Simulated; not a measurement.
Single-point calculation, with input and output: SnSe

SnSe (slab, 4 atoms in the cell), computed with independent-particle optics of r2SCAN bands, plane waves, PAW, no spin polarisation.

The geometry comes from this level: r2SCAN. Figures and captions count atoms from 1; the log counts them from 0 in places.

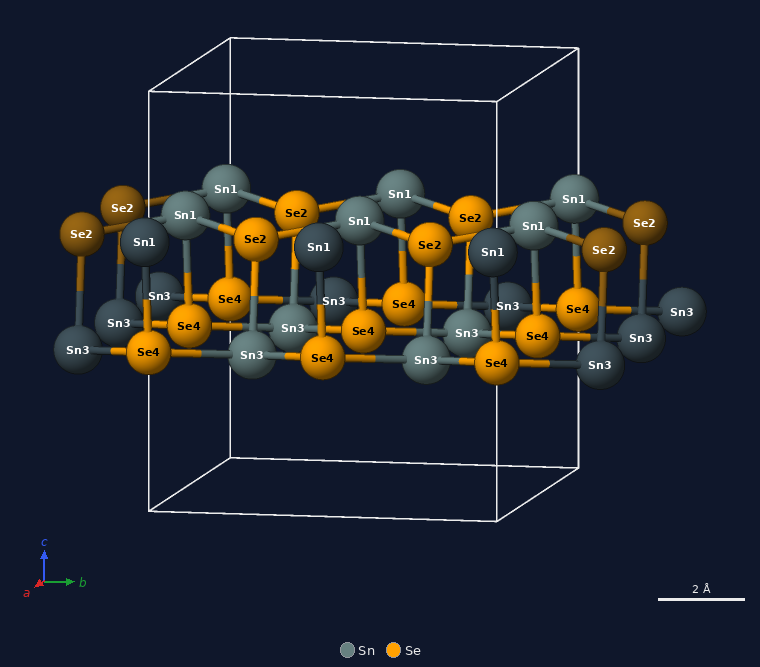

The input geometry (ball-and-stick view of the 2 × 2 repeat of the cell, with the vacuum cut short, seen slightly off an axis; neighbours outside the cell are drawn fainter; atoms are numbered from 1 in the order of the input). Near neighbours in the crystal (not all of them lie inside the picture): Sn has 3 Se at 2.70 to 2.80 Å; Se has 3 Sn at 2.70 to 2.80 Å.

## Results in brief

| quantity | value |
| --- | --- |
| outcome | converged |
| electrons treated | 60 |
| free energy | −23035.0562 eV |
| Fermi energy | −4.955 eV |
| gap on the k-point mesh | 1.91 eV |
| hardware | 4 threads of Arm Neoverse V1, 24 GiB of memory available, shared host |
| wall time | 2.4 min (CPU time 9.4 min) |
| peak memory | 2.5 GiB |

## Input file
```yaml
crystal:
  lattice:
    - [4.6057058896, 0.0, 0.0]
    - [0.0, 4.1611566033, 0.0]
    - [0.0, 0.0, 28.9676653036]
  atoms:
    - { symbol: Sn, position: [0.0982839307, 0.0, 0.3782730746] }
    - { symbol: Se, position: [0.5017160693, 0.5, 0.3695634191] }
    - { symbol: Sn, position: [0.5982839307, 0.5, 0.277630665] }
    - { symbol: Se, position: [0.0017160693, 0.0, 0.2863403205] }
  periodic: [true, true, false]
kpoints:
  mp_grid: { grid: [4, 6, 1] }
hamiltonian:
  xc: r2scan
scf:
  occupations: { method: fixed }
output:
  optics:
    e_range: [0, 12]
    de: 0.05
    sigma: 0.1
    bands: { spectra_wanted_up_to: 12 }
```

Command:
```bash
dft run input.yaml --threads 4 --pin off --max-ram 5529MiB --backend cpu --events-out ev --progress --plain --runs-dir out
```

## What the program printed
```
Engine: dft, aarch64-unknown-linux-gnu
Pseudopotentials: kind: paw
Pseudopotential: Sn, paw, valence charge 14, recommended cutoff 500 eV (meta_gga), Sn.paw
Pseudopotential: Se, paw, valence charge 16, recommended cutoff 500 eV (meta_gga), Se.paw
Functional definition: r2SCAN
  parameter k0 = 0.174
  parameter k1 = 0.065
  parameter a1 = 4.9479
  exchange = r2scan_x(k0 = k0, k1 = k1, a1 = a1)
  correlation = r2scan_c
Crystal: 4 atoms, lattice volume = 555.167 Å³
Basis set: ecut = 500 eV, 14199 PW (Γ), exchange–correlation on 144×128×864 points (64 copies of the dense FFT grid, shifted against one another)
Bands: 36, of which v1, the nominal top of the filled ones, is band 30 counted from 1 (29 counted from 0)
Symmetry: 4 space group operations
Space group: Pmn21 (ITA 31), of the structure as read, at distance tolerance 8.2e-5 Å
k-points: 12 of 24 (time reversal used)
Non-local potential: Sn, projectors of the file, l = 0: 2, l = 1: 2, l = 2: 2, l = 3: 2
Non-local potential: Se, projectors of the file, l = 0: 2, l = 1: 2, l = 2: 3, l = 3: 1
PAW form: soft (Blöchl's): semilocal exchange-correlation on the pseudo side does not see the compensation charge
PAW frozen core: Sn, regenerated for the run's functional (the file was generated under x = pbe(κ = 0.804, μ = 0.2195149727645171), c = pbe(β = 0.06672455060314922))
PAW frozen core: Se, regenerated for the run's functional (the file was generated under x = pbe(κ = 0.804, μ = 0.2195149727645171), c = pbe(β = 0.06672455060314922))
PAW one-centre angular grid: Sn, 590 points (default); XC on 249 of its mesh's 2787 points in the sphere
PAW one-centre angular grid: Se, 590 points (default); XC on 160 Gauss nodes
Initial density: superposition of atomic densities (neutral atoms: chi_scale 0, normalization atom), corrected by the library's trained network
Initial wavefunctions: pseudopotential atomic-orbital guess
Functional: x = r2scan, c = r2scan; τ floored in thin density (d = 2e-4 eV/Å³)
SCF iter   1: F=—  HF=-23035.042182 eV  |F-HF|=—  |Δ(HF+E_count)|=         —  Δρ=2.33e-3  dr2=3.88e-2  dr2_τ=8.17e-3  ethr=1.77e-3  ⟨swp⟩=7.2  Hψ=1664  notcnv=0  defer=46
preconditioner: auto → Resta (q_TF=auto, 1.883 Å⁻¹)  ε∞=1.6  [insulator: Δε(μ)=1.925 eV  Ē_g=8.921 eV  n_scr=60 (ndim 8)  ℏωp=7.0 eV  f_vac=0.759  ε∞_Penn≈1.6  vacuum switching on, ρ_ref=5.8e-3 e/Å³]
SCF iter   2: F=—  HF=-23035.053533 eV  |F-HF|=—  |Δ(HF+E_count)|=   1.14e-2  Δρ=9.77e-4  dr2=4.04e-3  dr2_τ=2.65e-4  ethr=6.47e-5  ⟨swp⟩=4.2  Hψ=1268  notcnv=0  defer=48
SCF iter   3: F=—  HF=-23035.055619 eV  |F-HF|=—  |Δ(HF+E_count)|=   2.09e-3  Δρ=3.90e-4  dr2=7.30e-4  dr2_τ=1.50e-5  ethr=6.73e-6  ⟨swp⟩=3.4  Hψ=648  notcnv=0  defer=48
SCF iter   4: F=—  HF=-23035.056153 eV  |F-HF|=—  |Δ(HF+E_count)|=   5.34e-4  Δρ=6.38e-5  dr2=5.01e-5  dr2_τ=1.18e-6  ethr=1.22e-6  ⟨swp⟩=2.8  Hψ=681  notcnv=0  defer=48
SCF iter   5: F=—  HF=-23035.056157 eV  |F-HF|=—  |Δ(HF+E_count)|=   4.36e-6  Δρ=2.41e-5  dr2=4.11e-6  dr2_τ=1.23e-7  ethr=8.35e-8  ⟨swp⟩=2.9  Hψ=736  notcnv=0  defer=47
SCF iter   6: F=—  HF=-23035.056228 eV  |F-HF|=—  |Δ(HF+E_count)|=   7.11e-5  Δρ=7.93e-6  dr2=6.78e-7  dr2_τ=2.70e-8  ethr=6.85e-9  ⟨swp⟩=3.3  Hψ=822  notcnv=0  defer=46
SCF iter   7: F=—  HF=-23035.056228 eV  |F-HF|=—  |Δ(HF+E_count)|=   3.22e-7  Δρ=2.38e-6  dr2=4.13e-8  dr2_τ=1.37e-9  ethr=1.13e-9  ⟨swp⟩=3.2  Hψ=735  notcnv=0  defer=46
SCF iter   8: F=—  HF=-23035.056228 eV  |F-HF|=—  |Δ(HF+E_count)|=   2.01e-7  Δρ=8.46e-7  dr2=4.28e-9  dr2_τ=1.50e-10  ethr=6.88e-11  ⟨swp⟩=3.0  Hψ=846  notcnv=0  defer=46
SCF iter   9: F=—  HF=-23035.056229 eV  |F-HF|=—  |Δ(HF+E_count)|=   8.04e-9  Δρ=2.14e-7  dr2=2.62e-10  dr2_τ=1.86e-11  ethr=7.13e-12  ⟨swp⟩=2.9  Hψ=849  notcnv=0  defer=46
SCF iter  10: F=—  HF=-23035.056229 eV  |F-HF|=—  |Δ(HF+E_count)|=  9.39e-10  Δρ=5.39e-8  dr2=1.74e-11  dr2_τ=1.00e-12  ethr=1.00e-12  ⟨swp⟩=3.0  Hψ=731  notcnv=0  defer=46
SCF iter  11: F=-23035.056229 eV  HF=-23035.056229 eV  |F-HF|=6.91e-11  |Δ(HF+E_count)|=  9.82e-11  Δρ=1.12e-8  dr2=1.06e-12  dr2_τ=3.10e-14  ethr=1.00e-12  ⟨swp⟩=19.4  Hψ=2160  notcnv=0
SCF 1 converged in 11 iterations: F = -23035.056229 eV  dr2 = 1.06e-12
  greatest PAW one-centre occupation: 1.000 electrons in one spin orbital (limit 2), on the Se atom at site 3 (counted from 0), in its partial waves of l = 2
```

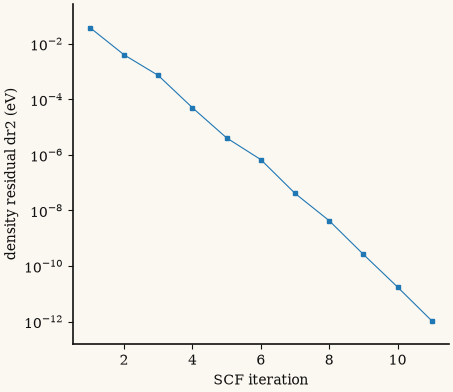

Convergence of the self-consistent field: density residual dr2 against the SCF iteration. The residual falls at every step.

```
NSCF: frozen V_eff on 12 k-points
Optics k sum: 0 of 12 k-points
Optics k sum: 1 of 12 k-points
Optics k sum: 2 of 12 k-points
Optics k sum: 3 of 12 k-points
Optics k sum: 4 of 12 k-points
Optics k sum: 5 of 12 k-points
Optics k sum: 6 of 12 k-points
Optics k sum: 7 of 12 k-points
Optics k sum: 8 of 12 k-points
Optics k sum: 9 of 12 k-points
Optics k sum: 10 of 12 k-points
Optics k sum: 11 of 12 k-points
Optics k sum: 12 of 12 k-points
Optics k sum: 0 of 12 k-points
Optics k sum: 1 of 12 k-points
Optics k sum: 2 of 12 k-points
Optics k sum: 3 of 12 k-points
Optics k sum: 4 of 12 k-points
Optics k sum: 5 of 12 k-points
Optics k sum: 6 of 12 k-points
Optics k sum: 7 of 12 k-points
Optics k sum: 8 of 12 k-points
Optics k sum: 9 of 12 k-points
Optics k sum: 10 of 12 k-points
Optics k sum: 11 of 12 k-points
Optics k sum: 12 of 12 k-points
NSCF: frozen V_eff on 1 k-points
NSCF: frozen V_eff on 1 k-points
NSCF: frozen V_eff on 1 k-points
NSCF: frozen V_eff on 1 k-points
output.optics: what the bands over the 97 summed would add to eps1, eps2 and the energy-loss function is held between a lower and an upper bound (8 Lanczos steps). eps1, eps2 and their loss function (loss_summed_bands) are given on every row as the summed bands alone make them. Along an axis, on a row where the two bounds hold the loss function to about 1 % of the greater of itself and 0.5 % of |1/eps|, its cell (loss_completed) is given, with the completed eps1 and eps2 that it is formed of (a cell that is left empty reads nan in the table and null in the record). The two bounds hold it so along every axis on all 241 rows up to 12.000 eV. The run works to bound the rows up to 12.000 eV and no higher ones: a peak of the loss function over that energy may be left empty with no warning. To have the run work for it, set output.optics.bands.spectra_wanted_up_to to a higher energy. perfect_screening_sum, loss_f_sum_n_eff and, beside carriers, perfect_screening_limit are those of loss_summed_bands: over the bounded function the two sums would run over rows that are not all bounded, and lack what the bands left out lay past the top of the energy grid. Bounded is said of the bands left out alone, which are those that the basis at basis.ecutwfc holds: it says nothing of that cutoff, of the k-point mesh, of what the sum inside its cells errs by (eps2_relative_error), of the factors of all_electron_strengths, nor of how far the SCF is converged. The bands left out are taken at the k-points, and what their mean over the points' cells stands off that by is in neither bound: the run's estimate of it, which the test of a row counts in, is 0.10 % of |eps| at the most among the values given; where the mean stood off by over 0.5 % the points' spread read 0.1 to 3 times that
SCF converged after 11 iterations
Free energy (F): -23035.056229 eV
Harris-Foulkes:  -23035.056229 eV  (|F-HF|=6.91e-11)
Internal energy: -23035.056229 eV  (E = F + TS)
E sigma→0 (E₀):  -23035.056229 eV
Fermi energy:    -4.955465 eV
--- Per-component energies (eV) ---
  E_band       = -1784.000797
  E_kinetic    = 606.943602
  E_local      = -102418.663668  (includes V_loc(G=0)·N_el)
  E_nonlocal   = -1257.341025
  E_hartree    = 50992.949782
  E_xc         = -946.781961
  E_vxc        = -421.011279  (∫ρ·V_xc dr)
  E_paw        = -12162.235298  (= ΣΔE_a)
  E_vpaw       = -303.815876  (= ΣTr[D̂ρ^β])
  E_aug_tail   = -0.000417  (compensation charges beyond the density's cutoff)
  E_vtau       = 23.988399  (kinetic-family band-sum trace: ∫τ·v_τ [+ j·A + Jᵃ·Aᵃ] dr)
  E_ewald      = 42152.131658
  E_core_change = -2.058901  (= ΣΔE_core)
  E_smearing   = -0.000000  (= −TS)
  E_closure    = -0.000000  (closes the sum)
  Σ components = -23035.056229   (vs F -23035.056229, Δ=0.00e0)
--- Band table (eV; the first three rows and the last of 12) ---
  k-point 0: bands = ["-52.7138", "-52.7137", "-52.7127", "-52.7126", "-52.6857", "-52.6855", "-52.6762", "-52.6761", "-52.6680", "-52.6678", "-26.5753", "-26.5646", "-26.5635", "-26.5593", "-26.5356", "-26.5134", "-26.5005", "-26.4912", "-26.4882", "-26.4787", "-18.6318", "-17.4411", "-11.3846", "-9.5836", "-8.4921", "-7.9209", "-7.6555", "-6.4297", "-6.3971", "-4.9555", "-2.9646", "-1.4388 (-1.4387°)", "-0.9970 (-0.9970°)", "-0.3307 (-0.3361°)", "-0.3161", "0.2477"]
  k-point 1: bands = ["-52.7138", "-52.7138", "-52.7127", "-52.7125", "-52.6857", "-52.6856", "-52.6762", "-52.6761", "-52.6680", "-52.6678", "-26.5730", "-26.5678", "-26.5605", "-26.5596", "-26.5334", "-26.5143", "-26.5013", "-26.4936", "-26.4865", "-26.4782", "-18.4889", "-17.4120", "-11.6230", "-10.1111", "-8.3305", "-7.8640", "-7.5141", "-6.5187", "-5.9720", "-5.1078", "-2.7640", "-1.6960 (-1.6959°)", "-1.0723 (-1.0722°)", "-0.9033 (-0.9032°)", "-0.0789", "0.3218"]
  k-point 2: bands = ["-52.7138", "-52.7138", "-52.7126", "-52.7125", "-52.6856", "-52.6856", "-52.6762", "-52.6762", "-52.6679", "-52.6678", "-26.5747", "-26.5738", "-26.5558", "-26.5529", "-26.5284", "-26.5174", "-26.5024", "-26.4983", "-26.4823", "-26.4775", "-18.1125", "-17.4275", "-12.0062", "-11.1406", "-7.8613", "-7.6033", "-7.0407", "-6.4986", "-5.5167", "-5.4213", "-3.0417", "-2.1617", "-1.9239", "-1.7291", "-0.9733", "-0.1468"]
  k-point 11: bands = ["-52.7138", "-52.7138", "-52.7125", "-52.7125", "-52.6856", "-52.6856", "-52.6762", "-52.6762", "-52.6679", "-52.6679", "-26.5850", "-26.5850", "-26.5496", "-26.5496", "-26.5194", "-26.5194", "-26.5002", "-26.5002", "-26.4786", "-26.4786", "-17.4980", "-17.4980", "-11.3390", "-11.3390", "-8.9636", "-8.9636", "-8.0301", "-8.0301", "-6.2200", "-6.2200", "-1.2163", "-1.2163", "0.0260", "0.0260", "0.7932", "0.7932"]
  ° read free of the cell's end (the report's vacuum.weakly_bound_levels)
```

## File optics_head.txt
```
# E[eV]	eps2_xx	eps2_yy	eps2_zz	eps2_xy	eps2_xz	eps2_yz	eps1_xx	eps1_yy	eps1_zz	eps1_xy	eps1_xz	eps1_yz	loss_summed_bands_xx	loss_summed_bands_yy	loss_summed_bands_zz	eps1_completed_xx	eps1_completed_yy	eps1_completed_zz	eps2_completed_xx	eps2_completed_yy	eps2_completed_zz	loss_completed_xx	loss_co
# format = dft-optics/6
# eps_inf(xx yy zz) = 3.497344 3.475387 2.253782
# eps_inf_bands = all
# eps_inf_summed_bands(xx yy zz) = 3.472337 3.450330 2.228720
# eps_inf_completed(xx yy zz) = 3.497344 3.475387 2.253782
# k_sum = mesh_cells
# eps2_relative_error = 0.0039
# eps_inf_relative_error = 0.0040
# f_sum_n_eff(xx yy zz) = 23.964302 23.983408 24.002490 of n_electrons = 60.000000
# f_sum_n_eff_momentum_only(xx yy zz) = 18.908224 18.943645 18.906573
# loss_f_sum_n_eff(xx yy zz) = 23.969314 23.985905 24.001034
# perfect_screening_sum(xx yy zz) = 0.712010 0.710173 0.551312
# perfect_screening_sum_on_rows(xx yy zz) = 0.712010 0.710173 0.551312
# the maxima of the summed bands' own loss function (the loss_summed_bands columns) are measured between the rows too: peak_sampling_summed_bands says what part of their heights the rows count for, and missed_extrema_summed_bands lists those of which they count for under four fifths, the half width
# peak_sampling_summed_bands_xx(least_part_sampled least_sampled_at_ev n_extrema n_missed) = 9.949256e-1 7.421467806006858 17 0
# peak_sampling_summed_bands_yy(least_part_sampled least_sampled_at_ev n_extrema n_missed) = 9.890765e-1 2.872608275207815 16 0
# peak_sampling_summed_bands_zz(least_part_sampled least_sampled_at_ev n_extrema n_missed) = 9.934713e-1 7.313302558739985 16 0
# peak_sampling_completed and missed_extrema_completed say the same of the loss function that is bounded in the bands left out (the loss_completed columns), of its maxima between two points that are bounded alone
# peak_sampling_completed_xx(least_part_sampled least_sampled_at_ev n_extrema n_missed) = 9.964081e-1 3.6652759150401812 17 0
# peak_sampling_completed_yy(least_part_sampled least_sampled_at_ev n_extrema n_missed) = 9.898228e-1 2.8718215301701155 16 0
# peak_sampling_completed_zz(least_part_sampled least_sampled_at_ev n_extrema n_missed) = 9.914114e-1 6.885980802832987 16 0
# n_bands = 97
# n_bands_set_by = photon_energy
# the loss_summed_bands columns' heights are not shown to be converged in n_bands (drawn for output.optics.bands)
# valid_up_to_ev = 17.539677
# least_direct_gap_ev = 1.990865e0 at k(fractional) = 0.000000 0.000000 0.000000, k_point = 0, channel = 0, bands = 29 30 (counted from 0)
# evaluated_top_ev = 67.700000
# all_electron_strengths = true
# band_completion = completed
# the eps1, eps2 and loss_summed_bands columns, and eps_inf_summed_bands or eps1_interband_at_0, are the summed bands' own on every row. eps_inf is eps_inf_completed where that is given along all three axes. loss_summed_bands is the loss function of that eps1 and eps2 (beside carriers the total's).
# response = whole
# tolerance = 0.01
# method = lanczos_chains
# lanczos_steps = 8
# chains_run = together
# ended_by = wanted_rows_settled
# boundable_up_to_ev = 17.539677
# wanted_up_to_ev = 12.000000
# the run works to bound the rows up to wanted_up_to_ev and no higher ones, so that a peak of the completed columns over that energy may read nan with no warning: a higher spectra_wanted_up_to under output.optics.bands (a deck at auto types it in the place of auto) has the run work for it too
# change_inside_cells = 0.0010 (estimated)
# the bands left out are taken at the k-points, and what their mean over the points' cells stands off that by is in neither bound: this much, as a part of |eps| at the most among the values given, which the test of a row counts in (under method = linear_solves it holds an estimate of how far a sum a
# bound_at_0(xx yy zz) = bounded bounded bounded
# rows_by_bound_xx(bounded bounds_too_wide limited_by_band_error limited_by_mesh_spread above_boundable_range not_finite) = 241 0 0 0 0 0
# rows_by_bound_yy(bounded bounds_too_wide limited_by_band_error limited_by_mesh_spread above_boundable_range not_finite) = 241 0 0 0 0 0
# rows_by_bound_zz(bounded bounds_too_wide limited_by_band_error limited_by_mesh_spread above_boundable_range not_finite) = 241 0 0 0 0 0
# bounded_ranges_ev_xx = 0.000000-12.000000
# bounded_ranges_ev_yy = 0.000000-12.000000
# bounded_ranges_ev_zz = 0.000000-12.000000
```
